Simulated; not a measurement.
# Run report: CH5AlBrCl, molecular dynamics (part 1 of 5)

System: CH5AlBrCl.
Method: RKS PBE0-D4/def2-SVP.

It belongs to a series of runs on one base structure; here: dynamics from the highest image of the converged band. Figures and captions count atoms from 1; the log counts them from 0 in places.

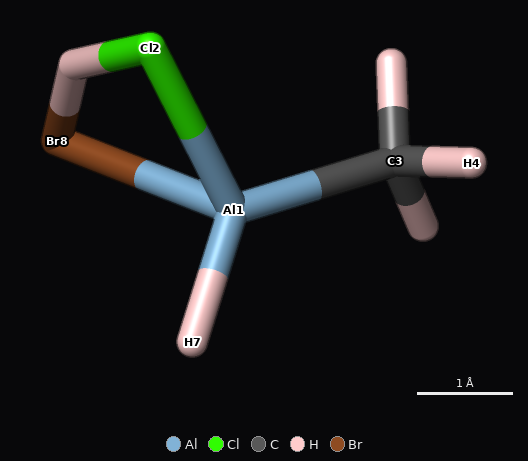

*The starting structure (stick view, seen at a tilt; atoms are numbered from 1 in the order of the input). Sticks mark near contacts.*

Bond lengths as drawn: Al–Br 2.53 Å, Al–C 1.94 Å, Al–Cl 2.31 Å, Al–H 1.58 Å, Br–H 1.66 Å, Cl–H 1.63 Å and C–H 1.10 Å.

### Input
```yaml
crystal:
  periodic: [false, false, false]
  atoms:
    - { symbol: Al, position_ang: [0.007704, 0.301319, -0.019167] }
    - { symbol: Cl, position_ang: [0.174058, -0.166054, 2.241055] }
    - { symbol: C, position_ang: [1.705369, 0.005375, -0.913175] }
    - { symbol: H, position_ang: [1.90088, -1.072259, -1.044405] }
    - { symbol: H, position_ang: [1.712478, 0.464678, -1.915371] }
    - { symbol: H, position_ang: [2.545017, 0.430577, -0.341192] }
    - { symbol: H, position_ang: [-1.451234, -0.041881, -0.514226] }
    - { symbol: Br, position_ang: [-0.047555, 2.675223, 0.857152] }
    - { symbol: H, position_ang: [0.079484, 1.430224, 1.950329] }
basis:
  gaussian: { orbitals: def2-SVP }
hamiltonian:
  xc: pbe0
  dispersion: d4
md:
  timestep: 0.5
  n_steps: 200
  ensemble: nve
  temperature: 300.0
  initial_velocities: maxwell_boltzmann
  seed: 8864
```

Machine: 2 threads of Arm Neoverse V1, 24 GiB of memory available, shared host.

Launch command:
```bash
dft run input.yaml --threads 2 --pin off --max-ram 3072MiB --backend cpu --events-out ev --progress --plain --runs-dir out
```

### The program's output
```
Engine: dft, aarch64-unknown-linux-gnu
Functional definition: PBE0
  parameter a = 0.25
  parameter kappa = 0.804
  parameter beta = 0.06672455060314922
  exchange = (1 - a)*pbe_x(kappa = kappa, mu = beta*pi^2/3) + a*exact_x
  correlation = pbe_c(beta = beta)
1108 factors; integrals over basis functions are off by at most 4.0e-4 eV
mean field evaluation 1: about -90249.8058 eV, gradient 4.4e1 eV
mean field evaluation 2: about -90247.6923 eV, gradient 4.9e1 eV
mean field evaluation 4: about -90254.5675 eV, gradient 1.0e0 eV
mean field evaluation 8: about -90254.5786 eV, gradient 1.7e-2 eV
mean field -90254.57857843 eV, -3316.7945860066 hartree, gradient 8.5e-6 eV, S^2 0.000000; 0 other end points of the search recorded, 0 dependent functions left out
the calculation of the forces begins
reference -90254.57860658 eV, -3316.7945870411 hartree; 38, 38 occupied and 69, 69 virtual orbitals, 1108 factors
md step     0: t =     0.00 fs  T =   300.0 K  F+E_penalty+E_count = -90254.76453395 eV  E_kin = 0.271446 eV  conserved = -90254.49308795 eV  (25 SCF iters)
these checks for a lower state are left out or cut short: starts, cluster_reference, orbital_swaps, neighbouring_geometries, increment
1108 factors; integrals over basis functions are off by at most 4.0e-4 eV
mean field evaluation 16: about -90254.5662 eV, gradient 8.3e-1 eV
mean field -90254.57692670 eV, -3316.7945253068 hartree, gradient 4.2e-6 eV, S^2 0.000000; 0 other end points of the search recorded, 0 dependent functions left out
the calculation of the forces begins
reference -90254.57695484 eV, -3316.7945263409 hartree; 38, 38 occupied and 69, 69 virtual orbitals, 1108 factors
md step     1: t =     0.50 fs  T =   298.3 K  F+E_penalty+E_count = -90254.76295237 eV  E_kin = 0.269895 eV  conserved = -90254.49305764 eV  (28 SCF iters)
[... from here on the SCF iterations and repeated set-up lines of each step are left out, up to the last step ...]
md step     2: t =     1.00 fs  T =   293.2 K  F+E_penalty+E_count = -90254.75827779 eV  E_kin = 0.265273 eV  conserved = -90254.49300503 eV  (27 SCF iters)
md step     3: t =     1.50 fs  T =   285.5 K  F+E_penalty+E_count = -90254.75128060 eV  E_kin = 0.258334 eV  conserved = -90254.49294632 eV  (27 SCF iters)
md step     4: t =     2.00 fs  T =   276.2 K  F+E_penalty+E_count = -90254.74284497 eV  E_kin = 0.249947 eV  conserved = -90254.49289827 eV  (27 SCF iters)
md step     5: t =     2.50 fs  T =   266.2 K  F+E_penalty+E_count = -90254.73371506 eV  E_kin = 0.240843 eV  conserved = -90254.49287170 eV  (27 SCF iters)
md step     6: t =     3.00 fs  T =   255.8 K  F+E_penalty+E_count = -90254.72433137 eV  E_kin = 0.231465 eV  conserved = -90254.49286659 eV  (27 SCF iters)
md step     7: t =     3.50 fs  T =   245.3 K  F+E_penalty+E_count = -90254.71482117 eV  E_kin = 0.221947 eV  conserved = -90254.49287402 eV  (27 SCF iters)
md step     8: t =     4.00 fs  T =   234.6 K  F+E_penalty+E_count = -90254.70512640 eV  E_kin = 0.212245 eV  conserved = -90254.49288127 eV  (27 SCF iters)
md step     9: t =     4.50 fs  T =   223.6 K  F+E_penalty+E_count = -90254.69519402 eV  E_kin = 0.202316 eV  conserved = -90254.49287768 eV  (27 SCF iters)
md step    10: t =     5.00 fs  T =   212.5 K  F+E_penalty+E_count = -90254.68513709 eV  E_kin = 0.192278 eV  conserved = -90254.49285869 eV  (27 SCF iters)
md step    11: t =     5.50 fs  T =   201.7 K  F+E_penalty+E_count = -90254.67530299 eV  E_kin = 0.182476 eV  conserved = -90254.49282659 eV  (27 SCF iters)
md step    12: t =     6.00 fs  T =   191.7 K  F+E_penalty+E_count = -90254.66623512 eV  E_kin = 0.173446 eV  conserved = -90254.49278912 eV  (23 SCF iters)
md step    13: t =     6.50 fs  T =   183.2 K  F+E_penalty+E_count = -90254.65855264 eV  E_kin = 0.165797 eV  conserved = -90254.49275573 eV  (22 SCF iters)
md step    14: t =     7.00 fs  T =   176.9 K  F+E_penalty+E_count = -90254.65279787 eV  E_kin = 0.160062 eV  conserved = -90254.49273609 eV  (22 SCF iters)
md step    15: t =     7.50 fs  T =   173.0 K  F+E_penalty+E_count = -90254.64929229 eV  E_kin = 0.156556 eV  conserved = -90254.49273596 eV  (22 SCF iters)
md step    16: t =     8.00 fs  T =   171.6 K  F+E_penalty+E_count = -90254.64804362 eV  E_kin = 0.155288 eV  conserved = -90254.49275609 eV  (22 SCF iters)
md step    17: t =     8.50 fs  T =   172.3 K  F+E_penalty+E_count = -90254.64872730 eV  E_kin = 0.155933 eV  conserved = -90254.49279385 eV  (22 SCF iters)
md step    18: t =     9.00 fs  T =   174.5 K  F+E_penalty+E_count = -90254.65074471 eV  E_kin = 0.157904 eV  conserved = -90254.49284031 eV  (22 SCF iters)
md step    19: t =     9.50 fs  T =   177.4 K  F+E_penalty+E_count = -90254.65336217 eV  E_kin = 0.160478 eV  conserved = -90254.49288384 eV  (25 SCF iters)
md step    20: t =    10.00 fs  T =   180.1 K  F+E_penalty+E_count = -90254.65589532 eV  E_kin = 0.162983 eV  conserved = -90254.49291264 eV  (22 SCF iters)
md step    21: t =    10.50 fs  T =   182.3 K  F+E_penalty+E_count = -90254.65789312 eV  E_kin = 0.164974 eV  conserved = -90254.49291891 eV  (22 SCF iters)
md step    22: t =    11.00 fs  T =   183.9 K  F+E_penalty+E_count = -90254.65925651 eV  E_kin = 0.166354 eV  conserved = -90254.49290257 eV  (22 SCF iters)
md step    23: t =    11.50 fs  T =   185.0 K  F+E_penalty+E_count = -90254.66023496 eV  E_kin = 0.167362 eV  conserved = -90254.49287259 eV  (22 SCF iters)
md step    24: t =    12.00 fs  T =   186.2 K  F+E_penalty+E_count = -90254.66128272 eV  E_kin = 0.168438 eV  conserved = -90254.49284455 eV  (22 SCF iters)
md step    25: t =    12.50 fs  T =   187.9 K  F+E_penalty+E_count = -90254.66281893 eV  E_kin = 0.169985 eV  conserved = -90254.49283377 eV  (22 SCF iters)
md step    26: t =    13.00 fs  T =   190.3 K  F+E_penalty+E_count = -90254.66499423 eV  E_kin = 0.172146 eV  conserved = -90254.49284781 eV  (22 SCF iters)
md step    27: t =    13.50 fs  T =   193.1 K  F+E_penalty+E_count = -90254.66757557 eV  E_kin = 0.174693 eV  conserved = -90254.49288267 eV  (22 SCF iters)
md step    28: t =    14.00 fs  T =   195.7 K  F+E_penalty+E_count = -90254.67000727 eV  E_kin = 0.177082 eV  conserved = -90254.49292499 eV  (22 SCF iters)
md step    29: t =    14.50 fs  T =   197.5 K  F+E_penalty+E_count = -90254.67161728 eV  E_kin = 0.178659 eV  conserved = -90254.49295838 eV  (22 SCF iters)
md step    30: t =    15.00 fs  T =   197.7 K  F+E_penalty+E_count = -90254.67187022 eV  E_kin = 0.178899 eV  conserved = -90254.49297078 eV  (22 SCF iters)
md step    31: t =    15.50 fs  T =   196.3 K  F+E_penalty+E_count = -90254.67055770 eV  E_kin = 0.177600 eV  conserved = -90254.49295818 eV  (22 SCF iters)
md step    32: t =    16.00 fs  T =   193.3 K  F+E_penalty+E_count = -90254.66786322 eV  E_kin = 0.174938 eV  conserved = -90254.49292529 eV  (22 SCF iters)
md step    33: t =    16.50 fs  T =   189.4 K  F+E_penalty+E_count = -90254.66429687 eV  E_kin = 0.171415 eV  conserved = -90254.49288163 eV  (23 SCF iters, 3 dispersion substeps)
md step    34: t =    17.00 fs  T =   185.3 K  F+E_penalty+E_count = -90254.66054538 eV  E_kin = 0.167707 eV  conserved = -90254.49283836 eV  (23 SCF iters, 3 dispersion substeps)
md step    35: t =    17.50 fs  T =   181.8 K  F+E_penalty+E_count = -90254.65729286 eV  E_kin = 0.164487 eV  conserved = -90254.49280555 eV  (23 SCF iters, 3 dispersion substeps)
md step    36: t =    18.00 fs  T =   179.3 K  F+E_penalty+E_count = -90254.65506135 eV  E_kin = 0.162272 eV  conserved = -90254.49278964 eV  (23 SCF iters, 3 dispersion substeps)
md step    37: t =    18.50 fs  T =   178.3 K  F+E_penalty+E_count = -90254.65410640 eV  E_kin = 0.161314 eV  conserved = -90254.49279260 eV  (23 SCF iters, 3 dispersion substeps)
md step    38: t =    19.00 fs  T =   178.6 K  F+E_penalty+E_count = -90254.65438466 eV  E_kin = 0.161573 eV  conserved = -90254.49281178 eV  (23 SCF iters, 3 dispersion substeps)
md step    39: t =    19.50 fs  T =   179.9 K  F+E_penalty+E_count = -90254.65559785 eV  E_kin = 0.162758 eV  conserved = -90254.49284012 eV  (23 SCF iters, 3 dispersion substeps)
md step    40: t =    20.00 fs  T =   181.7 K  F+E_penalty+E_count = -90254.65730492 eV  E_kin = 0.164437 eV  conserved = -90254.49286784 eV  (23 SCF iters, 3 dispersion substeps)
md step    41: t =    20.50 fs  T =   183.7 K  F+E_penalty+E_count = -90254.65907610 eV  E_kin = 0.166191 eV  conserved = -90254.49288513 eV  (23 SCF iters, 3 dispersion substeps)
md step    42: t =    21.00 fs  T =   185.4 K  F+E_penalty+E_count = -90254.66064567 eV  E_kin = 0.167760 eV  conserved = -90254.49288560 eV  (25 SCF iters, 3 dispersion substeps)
md step    43: t =    21.50 fs  T =   186.9 K  F+E_penalty+E_count = -90254.66200876 eV  E_kin = 0.169139 eV  conserved = -90254.49286948 eV  (23 SCF iters, 3 dispersion substeps)
md step    44: t =    22.00 fs  T =   188.5 K  F+E_penalty+E_count = -90254.66341516 eV  E_kin = 0.170571 eV  conserved = -90254.49284441 eV  (23 SCF iters, 3 dispersion substeps)
md step    45: t =    22.50 fs  T =   190.6 K  F+E_penalty+E_count = -90254.66524894 eV  E_kin = 0.172426 eV  conserved = -90254.49282293 eV  (23 SCF iters, 3 dispersion substeps)
md step    46: t =    23.00 fs  T =   193.4 K  F+E_penalty+E_count = -90254.66783542 eV  E_kin = 0.175019 eV  conserved = -90254.49281674 eV  (23 SCF iters, 3 dispersion substeps)
md step    47: t =    23.50 fs  T =   197.2 K  F+E_penalty+E_count = -90254.67126267 eV  E_kin = 0.178432 eV  conserved = -90254.49283104 eV  (23 SCF iters, 3 dispersion substeps)
md step    48: t =    24.00 fs  T =   201.6 K  F+E_penalty+E_count = -90254.67530501 eV  E_kin = 0.182444 eV  conserved = -90254.49286141 eV  (22 SCF iters, 3 dispersion substeps)
md step    49: t =    24.50 fs  T =   206.2 K  F+E_penalty+E_count = -90254.67948975 eV  E_kin = 0.186593 eV  conserved = -90254.49289661 eV  (23 SCF iters, 3 dispersion substeps)
md step    50: t =    25.00 fs  T =   210.4 K  F+E_penalty+E_count = -90254.68327053 eV  E_kin = 0.190347 eV  conserved = -90254.49292380 eV  (23 SCF iters, 3 dispersion substeps)
md step    51: t =    25.50 fs  T =   213.6 K  F+E_penalty+E_count = -90254.68622440 eV  E_kin = 0.193289 eV  conserved = -90254.49293531 eV  (27 SCF iters, 3 dispersion substeps)
md step    52: t =    26.00 fs  T =   215.8 K  F+E_penalty+E_count = -90254.68818178 eV  E_kin = 0.195252 eV  conserved = -90254.49293005 eV  (27 SCF iters, 3 dispersion substeps)
md step    53: t =    26.50 fs  T =   217.0 K  F+E_penalty+E_count = -90254.68924792 eV  E_kin = 0.196334 eV  conserved = -90254.49291363 eV  (28 SCF iters, 3 dispersion substeps)
md step    54: t =    27.00 fs  T =   217.5 K  F+E_penalty+E_count = -90254.68971854 eV  E_kin = 0.196822 eV  conserved = -90254.49289613 eV  (28 SCF iters, 3 dispersion substeps)
md step    55: t =    27.50 fs  T =   217.8 K  F+E_penalty+E_count = -90254.68992908 eV  E_kin = 0.197041 eV  conserved = -90254.49288837 eV  (28 SCF iters, 3 dispersion substeps)
md step    56: t =    28.00 fs  T =   217.9 K  F+E_penalty+E_count = -90254.69008981 eV  E_kin = 0.197191 eV  conserved = -90254.49289868 eV  (28 SCF iters, 3 dispersion substeps)
md step    57: t =    28.50 fs  T =   218.0 K  F+E_penalty+E_count = -90254.69015631 eV  E_kin = 0.197225 eV  conserved = -90254.49293137 eV  (28 SCF iters, 3 dispersion substeps)
md step    58: t =    29.00 fs  T =   217.5 K  F+E_penalty+E_count = -90254.68977031 eV  E_kin = 0.196787 eV  conserved = -90254.49298305 eV  (28 SCF iters, 3 dispersion substeps)
md step    59: t =    29.50 fs  T =   215.8 K  F+E_penalty+E_count = -90254.68830771 eV  E_kin = 0.195265 eV  conserved = -90254.49304314 eV  (28 SCF iters, 3 dispersion substeps)
md step    60: t =    30.00 fs  T =   212.1 K  F+E_penalty+E_count = -90254.68504473 eV  E_kin = 0.191951 eV  conserved = -90254.49309349 eV  (28 SCF iters, 3 dispersion substeps)
md step    61: t =    30.50 fs  T =   205.9 K  F+E_penalty+E_count = -90254.67943640 eV  E_kin = 0.186325 eV  conserved = -90254.49311109 eV  (28 SCF iters, 3 dispersion substeps)
md step    62: t =    31.00 fs  T =   197.1 K  F+E_penalty+E_count = -90254.67145579 eV  E_kin = 0.178380 eV  conserved = -90254.49307569 eV  (25 SCF iters, 3 dispersion substeps)
md step    63: t =    31.50 fs  T =   186.7 K  F+E_penalty+E_count = -90254.66188270 eV  E_kin = 0.168903 eV  conserved = -90254.49297995 eV  (28 SCF iters, 3 dispersion substeps)
md step    64: t =    32.00 fs  T =   176.3 K  F+E_penalty+E_count = -90254.65238951 eV  E_kin = 0.159551 eV  conserved = -90254.49283828 eV  (28 SCF iters, 3 dispersion substeps)
md step    65: t =    32.50 fs  T =   168.7 K  F+E_penalty+E_count = -90254.64529230 eV  E_kin = 0.152602 eV  conserved = -90254.49268980 eV  (23 SCF iters)
md step    66: t =    33.00 fs  T =   166.2 K  F+E_penalty+E_count = -90254.64294426 eV  E_kin = 0.150357 eV  conserved = -90254.49258722 eV  (22 SCF iters)
md step    67: t =    33.50 fs  T =   170.6 K  F+E_penalty+E_count = -90254.64694021 eV  E_kin = 0.154366 eV  conserved = -90254.49257435 eV  (23 SCF iters)
md step    68: t =    34.00 fs  T =   182.1 K  F+E_penalty+E_count = -90254.65745865 eV  E_kin = 0.164793 eV  conserved = -90254.49266586 eV  (23 SCF iters)
md step    69: t =    34.50 fs  T =   199.2 K  F+E_penalty+E_count = -90254.67305581 eV  E_kin = 0.180218 eV  conserved = -90254.49283745 eV  (23 SCF iters)
md step    70: t =    35.00 fs  T =   218.8 K  F+E_penalty+E_count = -90254.69103502 eV  E_kin = 0.197997 eV  conserved = -90254.49303783 eV  (29 SCF iters)
md step    71: t =    35.50 fs  T =   237.6 K  F+E_penalty+E_count = -90254.70822512 eV  E_kin = 0.215014 eV  conserved = -90254.49321131 eV  (29 SCF iters)
md step    72: t =    36.00 fs  T =   252.6 K  F+E_penalty+E_count = -90254.72183317 eV  E_kin = 0.228514 eV  conserved = -90254.49331880 eV  (28 SCF iters)
md step    73: t =    36.50 fs  T =   261.6 K  F+E_penalty+E_count = -90254.73005996 eV  E_kin = 0.236713 eV  conserved = -90254.49334700 eV  (28 SCF iters)
md step    74: t =    37.00 fs  T =   264.2 K  F+E_penalty+E_count = -90254.73233447 eV  E_kin = 0.239030 eV  conserved = -90254.49330463 eV  (28 SCF iters)
md step    75: t =    37.50 fs  T =   260.8 K  F+E_penalty+E_count = -90254.72920439 eV  E_kin = 0.235992 eV  conserved = -90254.49321283 eV  (28 SCF iters)
md step    76: t =    38.00 fs  T =   253.0 K  F+E_penalty+E_count = -90254.72201922 eV  E_kin = 0.228922 eV  conserved = -90254.49309681 eV  (28 SCF iters)
md step    77: t =    38.50 fs  T =   242.7 K  F+E_penalty+E_count = -90254.71254714 eV  E_kin = 0.219569 eV  conserved = -90254.49297769 eV  (29 SCF iters)
md step    78: t =    39.00 fs  T =   231.8 K  F+E_penalty+E_count = -90254.70263433 eV  E_kin = 0.209763 eV  conserved = -90254.49287170 eV  (29 SCF iters)
md step    79: t =    39.50 fs  T =   222.3 K  F+E_penalty+E_count = -90254.69394841 eV  E_kin = 0.201161 eV  conserved = -90254.49278766 eV  (23 SCF iters)
md step    80: t =    40.00 fs  T =   215.6 K  F+E_penalty+E_count = -90254.68782419 eV  E_kin = 0.195095 eV  conserved = -90254.49272929 eV  (23 SCF iters)
md step    81: t =    40.50 fs  T =   212.7 K  F+E_penalty+E_count = -90254.68519550 eV  E_kin = 0.192500 eV  conserved = -90254.49269579 eV  (22 SCF iters)
md step    82: t =    41.00 fs  T =   214.3 K  F+E_penalty+E_count = -90254.68659671 eV  E_kin = 0.193912 eV  conserved = -90254.49268475 eV  (25 SCF iters)
md step    83: t =    41.50 fs  T =   220.5 K  F+E_penalty+E_count = -90254.69220230 eV  E_kin = 0.199509 eV  conserved = -90254.49269323 eV  (24 SCF iters)
md step    84: t =    42.00 fs  T =   231.2 K  F+E_penalty+E_count = -90254.70187259 eV  E_kin = 0.209152 eV  conserved = -90254.49272034 eV  (23 SCF iters)
md step    85: t =    42.50 fs  T =   245.8 K  F+E_penalty+E_count = -90254.71516569 eV  E_kin = 0.222395 eV  conserved = -90254.49277073 eV  (28 SCF iters)
md step    86: t =    43.00 fs  T =   263.5 K  F+E_penalty+E_count = -90254.73127943 eV  E_kin = 0.238426 eV  conserved = -90254.49285383 eV  (28 SCF iters)
md step    87: t =    43.50 fs  T =   282.9 K  F+E_penalty+E_count = -90254.74892559 eV  E_kin = 0.255945 eV  conserved = -90254.49298075 eV  (28 SCF iters)
md step    88: t =    44.00 fs  T =   301.8 K  F+E_penalty+E_count = -90254.76619080 eV  E_kin = 0.273035 eV  conserved = -90254.49315556 eV  (28 SCF iters)
md step    89: t =    44.50 fs  T =   317.4 K  F+E_penalty+E_count = -90254.78051274 eV  E_kin = 0.287149 eV  conserved = -90254.49336393 eV  (28 SCF iters)
md step    90: t =    45.00 fs  T =   326.5 K  F+E_penalty+E_count = -90254.78894188 eV  E_kin = 0.295379 eV  conserved = -90254.49356278 eV  (28 SCF iters)
md step    91: t =    45.50 fs  T =   326.2 K  F+E_penalty+E_count = -90254.78882642 eV  E_kin = 0.295146 eV  conserved = -90254.49368068 eV  (28 SCF iters)
md step    92: t =    46.00 fs  T =   315.3 K  F+E_penalty+E_count = -90254.77889031 eV  E_kin = 0.285252 eV  conserved = -90254.49363789 eV  (28 SCF iters)
md step    93: t =    46.50 fs  T =   295.1 K  F+E_penalty+E_count = -90254.76037585 eV  E_kin = 0.266985 eV  conserved = -90254.49339064 eV  (28 SCF iters)
md step    94: t =    47.00 fs  T =   270.3 K  F+E_penalty+E_count = -90254.73759396 eV  E_kin = 0.244612 eV  conserved = -90254.49298156 eV  (28 SCF iters)
md step    95: t =    47.50 fs  T =   248.2 K  F+E_penalty+E_count = -90254.71716335 eV  E_kin = 0.224606 eV  conserved = -90254.49255733 eV  (28 SCF iters)
md step    96: t =    48.00 fs  T =   235.9 K  F+E_penalty+E_count = -90254.70574522 eV  E_kin = 0.213434 eV  conserved = -90254.49231131 eV  (22 SCF iters)
md step    97: t =    48.50 fs  T =   237.4 K  F+E_penalty+E_count = -90254.70715234 eV  E_kin = 0.214783 eV  conserved = -90254.49236950 eV  (22 SCF iters)
md step    98: t =    49.00 fs  T =   251.8 K  F+E_penalty+E_count = -90254.72049912 eV  E_kin = 0.227795 eV  conserved = -90254.49270377 eV  (23 SCF iters)
md step    99: t =    49.50 fs  T =   273.5 K  F+E_penalty+E_count = -90254.74062189 eV  E_kin = 0.247469 eV  conserved = -90254.49315267 eV  (29 SCF iters)
md step   100: t =    50.00 fs  T =   295.0 K  F+E_penalty+E_count = -90254.76047212 eV  E_kin = 0.266943 eV  conserved = -90254.49352909 eV  (28 SCF iters)
md step   101: t =    50.50 fs  T =   309.7 K  F+E_penalty+E_count = -90254.77394706 eV  E_kin = 0.280228 eV  conserved = -90254.49371913 eV  (24 SCF iters)
md step   102: t =    51.00 fs  T =   313.9 K  F+E_penalty+E_count = -90254.77770120 eV  E_kin = 0.283993 eV  conserved = -90254.49370838 eV  (28 SCF iters)
md step   103: t =    51.50 fs  T =   307.2 K  F+E_penalty+E_count = -90254.77148723 eV  E_kin = 0.277939 eV  conserved = -90254.49354836 eV  (28 SCF iters)
md step   104: t =    52.00 fs  T =   291.9 K  F+E_penalty+E_count = -90254.75746090 eV  E_kin = 0.264151 eV  conserved = -90254.49331034 eV  (28 SCF iters)
md step   105: t =    52.50 fs  T =   272.0 K  F+E_penalty+E_count = -90254.73912778 eV  E_kin = 0.246074 eV  conserved = -90254.49305396 eV  (29 SCF iters)
md step   106: t =    53.00 fs  T =   251.5 K  F+E_penalty+E_count = -90254.72040368 eV  E_kin = 0.227584 eV  conserved = -90254.49281982 eV  (29 SCF iters)
md step   107: t =    53.50 fs  T =   234.6 K  F+E_penalty+E_count = -90254.70494247 eV  E_kin = 0.212309 eV  conserved = -90254.49263317 eV  (23 SCF iters)
```

The PBE0-D4/def2-SVP dynamics run behind this (9 atoms in its input) took 9.8 min of wall time on 2 threads of Arm Neoverse V1. The machine was shared, so the time is rough. The program was a development build.
